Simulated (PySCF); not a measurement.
## Geometry relaxation, with input and output: C3H7NSSi

- system: C3H7NSSi, SMILES CN1[SiH2]CC1=S
- method: PBE0-D3(BJ)/def2-SVP geometry optimisation, gas phase (PySCF 2.14.0)

It belongs to a series of runs on one base structure; here: constitutional isomer.

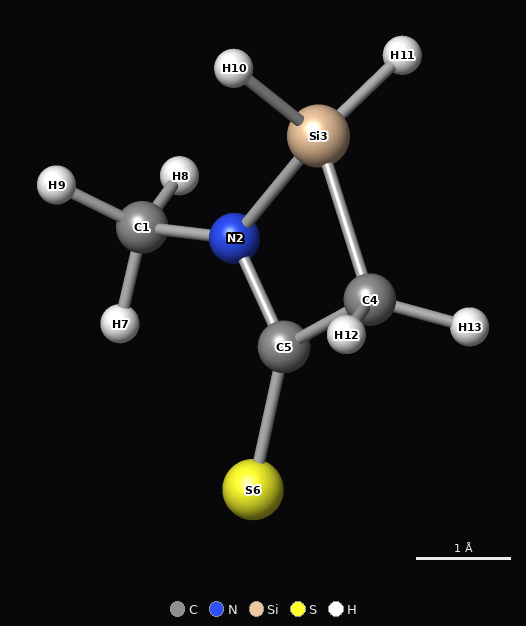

Figure 1. The input geometry (ball-and-stick view, seen at a tilt; atoms are numbered from 1 in the order of the input).

Summary

- outcome: converged
- total energy: −860.178721 hartree
- dipole moment: 3.95 D
- point group: C1
- hardware: 1 CPU thread, shared host
- wall time: 60 s
- peak memory: 0.49 GiB

Input file
```
{"job": {"xc": "PBE0", "basis": "def2-SVP", "d3": "d3bj", "grid": 1, "shake": 0.01, "kind": "geom"}, "charge": 0, "multiplicity": 1}
C      1.833670     0.201970     0.456130
N      0.428480     0.006530     0.116000
Si    -0.731720    -1.331950     0.113430
C     -1.654640     0.183500    -0.521930
C     -0.409950     0.959280    -0.361150
S     -0.096690     2.535000    -0.644640
H      2.069360     1.271910     0.267710
H      2.470340    -0.402970    -0.165370
H      1.985630     0.000690     1.523180
H     -0.987000    -1.817040     1.479520
H     -0.349370    -2.375120    -0.818220
H     -2.490050     0.570960     0.104020
H     -2.062250     0.180370    -1.559010
```

The first line tells a small driver script what to run in PySCF; the rest is the geometry in Å.

Command:
```bash
OMP_NUM_THREADS=1 python <driver script> task.json out
```

The program's output
```
step   0  E = -860.17300251  max force = 0.050831
step   1  E = -860.17822530  max force = 0.011855
step   2  E = -860.17858130  max force = 0.001987
step   3  E = -860.17865696  max force = 0.002394
step   4  E = -860.17868587  max force = 0.001160
step   5  E = -860.17870106  max force = 0.000561
step   6  E = -860.17871141  max force = 0.000589
step   7  E = -860.17872090  max force = 0.000343
optimisation converged
```

Trajectory as extended XYZ (Å, eV, eV/Å), 8 frames, from step=0 to step=7
```
13
Properties=species:S:1:pos:R:3:forces:R:3 step=0 energy=-23406.49962
C     1.8337    0.2020    0.4561   -1.2274   1.1656   0.1651
N     0.4285    0.0065    0.1160    1.7170  -0.1892   0.3733
Si   -0.7317   -1.3319    0.1134    0.1251   0.9939   0.1495
C    -1.6546    0.1835   -0.5219   -2.6138  -0.2749  -0.5837
C    -0.4099    0.9593   -0.3612    0.8789   0.2698   0.2141
S    -0.0967    2.5350   -0.6446   -0.0297   0.3294  -0.1224
H     2.0694    1.2719    0.2677   -0.0627  -0.3144   0.0558
H     2.4703   -0.4030   -0.1654    0.5156  -0.6152  -0.3678
H     1.9856    0.0007    1.5232    0.1786  -0.1712   0.0781
H    -0.9870   -1.8170    1.4795   -0.1917  -0.3099   0.2419
H    -0.3494   -2.3751   -0.8182    0.0566  -0.7298  -0.4204
H    -2.4901    0.5710    0.1040    0.3419  -0.1154  -0.1146
H    -2.0623    0.1804   -1.5590    0.3115  -0.0387   0.3312
13
Properties=species:S:1:pos:R:3:forces:R:3 step=1 energy=-23406.64174
C     1.6039    0.8128    0.2542    0.2857  -0.2365  -0.1663
N     0.2493    0.5419   -0.1294   -0.2029   0.0130   0.0682
Si   -0.9327   -0.7868   -0.1281   -0.1626  -0.0653  -0.1430
C    -1.9029    0.6590   -0.8687    0.6096  -0.0558   0.2503
C    -0.6135    1.4679   -0.6492   -0.2700   0.0428  -0.0386
S    -0.3511    3.0517   -0.9695    0.0385  -0.0210   0.0197
H     1.7922    1.8881    0.1229    0.0055   0.0337  -0.0265
H     2.3126    0.2395   -0.3795   -0.1321   0.1679   0.1635
H     1.7808    0.5404    1.3059   -0.0171  -0.0134   0.0168
H    -1.3180   -1.3176    1.2096    0.0525   0.0519   0.0761
H    -0.5811   -1.9404   -1.0119    0.0346   0.0569   0.0268
H    -2.7716    1.0746   -0.3495   -0.0832   0.0486   0.1099
H    -2.1233    0.5811   -1.9326   -0.1586  -0.0230  -0.3569
13
Properties=species:S:1:pos:R:3:forces:R:3 step=2 energy=-23406.65142
C     1.5997    0.8015    0.2527    0.0268   0.0071  -0.0213
N     0.2387    0.5482   -0.1332    0.0802   0.0321   0.0854
Si   -0.9371   -0.7834   -0.1281   -0.0159  -0.0688  -0.0790
C    -1.8959    0.6595   -0.8761    0.0577   0.0721  -0.0641
C    -0.6203    1.4787   -0.6529   -0.0728  -0.1022  -0.0290
S    -0.3554    3.0633   -0.9649    0.0168  -0.0297   0.0151
H     1.7979    1.8766    0.1250    0.0042   0.0033   0.0038
H     2.3053    0.2319   -0.3746   -0.0301   0.0129   0.0036
H     1.7678    0.5231    1.3047   -0.0077   0.0066   0.0035
H    -1.2869   -1.3073    1.2241   -0.0116   0.0572   0.0194
H    -0.5722   -1.9345   -1.0052    0.0109   0.0081  -0.0022
H    -2.7651    1.0744   -0.3481   -0.0135  -0.0106   0.0072
H    -2.1321    0.5799   -1.9491   -0.0451   0.0118   0.0576
13
Properties=species:S:1:pos:R:3:forces:R:3 step=3 energy=-23406.65348
C     1.6025    0.8033    0.2541   -0.0385   0.0164   0.0270
N     0.2431    0.5410   -0.1336    0.0166   0.0105   0.0206
Si   -0.9379   -0.7873   -0.1372   -0.0146  -0.0472   0.0180
C    -1.8956    0.6598   -0.8769    0.0085   0.0039  -0.1231
C    -0.6166    1.4688   -0.6567   -0.0089   0.0068   0.0153
S    -0.3445    3.0529   -0.9614   -0.0010   0.0354  -0.0216
H     1.7946    1.8797    0.1253   -0.0093  -0.0092   0.0048
H     2.3107    0.2387   -0.3708    0.0206  -0.0314  -0.0330
H     1.7691    0.5275    1.3072   -0.0020   0.0033  -0.0032
H    -1.3008   -1.2911    1.2196    0.0031   0.0096  -0.0004
H    -0.5728   -1.9411   -1.0097    0.0044  -0.0003   0.0010
H    -2.7597    1.0745   -0.3379    0.0288  -0.0239   0.0025
H    -2.1476    0.5854   -1.9478   -0.0076   0.0261   0.0920
13
Properties=species:S:1:pos:R:3:forces:R:3 step=4 energy=-23406.65427
C     1.6016    0.8008    0.2557   -0.0205   0.0114   0.0066
N     0.2430    0.5418   -0.1343   -0.0096   0.0114   0.0076
Si   -0.9372   -0.7879   -0.1396   -0.0110  -0.0040   0.0204
C    -1.8934    0.6610   -0.8788   -0.0006  -0.0068  -0.0596
C    -0.6153    1.4702   -0.6595    0.0165  -0.0018   0.0220
S    -0.3432    3.0546   -0.9662    0.0015   0.0038  -0.0126
H     1.7951    1.8769    0.1284    0.0020  -0.0014   0.0017
H     2.3083    0.2346   -0.3707    0.0173  -0.0126  -0.0111
H     1.7660    0.5237    1.3086    0.0032  -0.0004  -0.0015
H    -1.3025   -1.2840    1.2192    0.0022  -0.0060  -0.0031
H    -0.5699   -1.9431   -1.0092    0.0024  -0.0006   0.0031
H    -2.7545    1.0726   -0.3340    0.0081  -0.0096   0.0187
H    -2.1536    0.5910   -1.9455   -0.0114   0.0168   0.0078
13
Properties=species:S:1:pos:R:3:forces:R:3 step=5 energy=-23406.65468
C     1.6010    0.7984    0.2574   -0.0001  -0.0037  -0.0064
N     0.2424    0.5413   -0.1331   -0.0240   0.0074   0.0042
Si   -0.9395   -0.7879   -0.1409    0.0091   0.0199   0.0068
C    -1.8924    0.6634   -0.8818   -0.0065  -0.0188   0.0023
C    -0.6135    1.4703   -0.6612    0.0289   0.0036   0.0019
S    -0.3373    3.0534   -0.9728   -0.0008  -0.0057  -0.0061
H     1.7960    1.8743    0.1310    0.0029   0.0003  -0.0020
H     2.3075    0.2310   -0.3697   -0.0007   0.0047   0.0072
H     1.7650    0.5209    1.3102    0.0028  -0.0038   0.0000
H    -1.3046   -1.2813    1.2189   -0.0069  -0.0093  -0.0043
H    -0.5700   -1.9440   -1.0081    0.0002  -0.0022   0.0011
H    -2.7500    1.0723   -0.3298    0.0003   0.0026   0.0198
H    -2.1601    0.6000   -1.9459   -0.0052   0.0051  -0.0245
13
Properties=species:S:1:pos:R:3:forces:R:3 step=6 energy=-23406.65496
C     1.6004    0.7955    0.2599    0.0128  -0.0055  -0.0111
N     0.2418    0.5413   -0.1323   -0.0113  -0.0032   0.0090
Si   -0.9411   -0.7873   -0.1427    0.0069   0.0303   0.0023
C    -1.8917    0.6664   -0.8826   -0.0131  -0.0167   0.0080
C    -0.6104    1.4706   -0.6648    0.0115   0.0060  -0.0037
S    -0.3300    3.0515   -0.9844    0.0024  -0.0134  -0.0009
H     1.7981    1.8710    0.1339    0.0024   0.0009  -0.0028
H     2.3070    0.2268   -0.3664   -0.0079   0.0101   0.0106
H     1.7630    0.5173    1.3127   -0.0005  -0.0035   0.0005
H    -1.3103   -1.2798    1.2162   -0.0051  -0.0116  -0.0035
H    -0.5705   -1.9440   -1.0086    0.0005   0.0004  -0.0001
H    -2.7445    1.0738   -0.3215    0.0034   0.0077   0.0101
H    -2.1676    0.6090   -1.9450   -0.0022  -0.0014  -0.0185
13
Properties=species:S:1:pos:R:3:forces:R:3 step=7 energy=-23406.65522
C     1.5998    0.7921    0.2632    0.0158  -0.0071  -0.0057
N     0.2410    0.5406   -0.1300   -0.0025  -0.0081   0.0137
Si   -0.9444   -0.7855   -0.1440    0.0073   0.0176   0.0000
C    -1.8917    0.6708   -0.8829   -0.0035  -0.0088   0.0125
C    -0.6061    1.4703   -0.6690   -0.0077   0.0076  -0.0142
S    -0.3176    3.0471   -1.0005    0.0029  -0.0075   0.0018
H     1.8003    1.8670    0.1368    0.0003   0.0004  -0.0016
H     2.3062    0.2219   -0.3619   -0.0074   0.0068   0.0054
H     1.7610    0.5133    1.3162   -0.0021  -0.0013   0.0001
H    -1.3173   -1.2820    1.2125   -0.0047  -0.0058  -0.0020
H    -0.5733   -1.9417   -1.0104    0.0003   0.0026  -0.0039
H    -2.7380    1.0794   -0.3125    0.0021   0.0104  -0.0004
H    -2.1755    0.6191   -1.9436   -0.0009  -0.0069  -0.0056
```

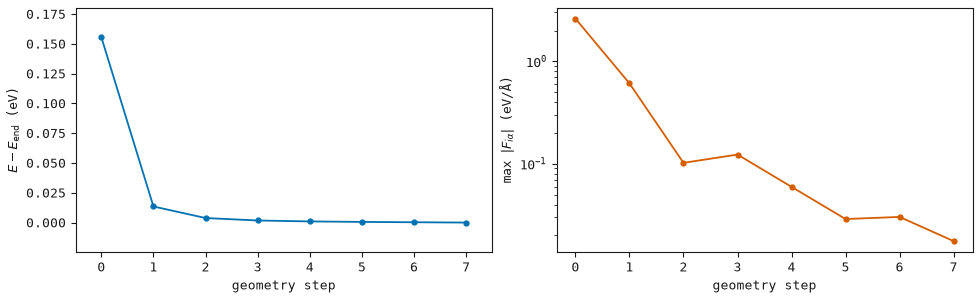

Figure 2. Progress of the relaxation, step by step (steps are counted from 0).

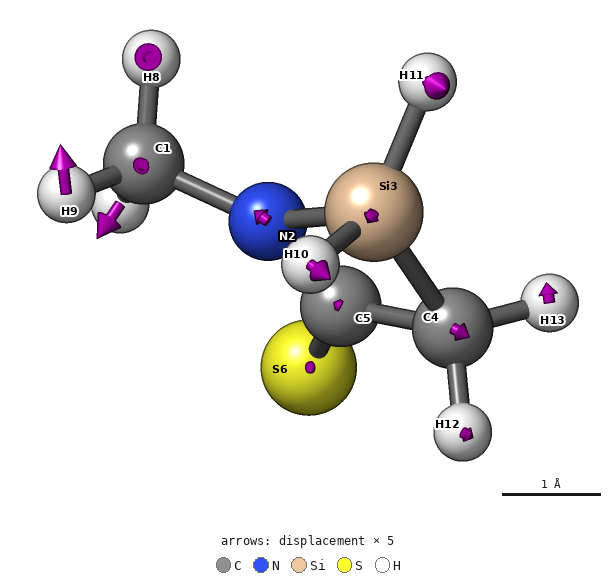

Figure 3. The starting structure with the displacements as pink arrows, magnified 5 times (ball-and-stick view, seen at a tilt). The two geometries are laid on each other by the best rigid fit. The largest moves after the best rigid fit, 0.11 Å, are those of H8, H9 and H11. By element the largest moves are H 0.11 Å, C 0.04 Å, N 0.04 Å, Si 0.03 Å, S 0.02 Å. Among the contacts that change: C4–C5 1.475 → 1.529 Å, Si3–H11 1.450 → 1.492 Å, C1–H8 1.076 → 1.102 Å, C1–N2 1.459 → 1.437 Å. Among the angles that change: H10–Si3–H11 113.9° → 109.4°, H12–C4–H13 104.5° → 108.6°, H8–C1–H9 112.1° → 108.5°. The energy falls by 0.156 eV in 7 geometry steps. Largest force component: 2.6 eV/Å at the start, 0.018 eV/Å at the end. (Atoms are counted from 1 in the order of the input.)

Hardware used: one thread of Arm Neoverse V1. The machine was shared with other jobs.
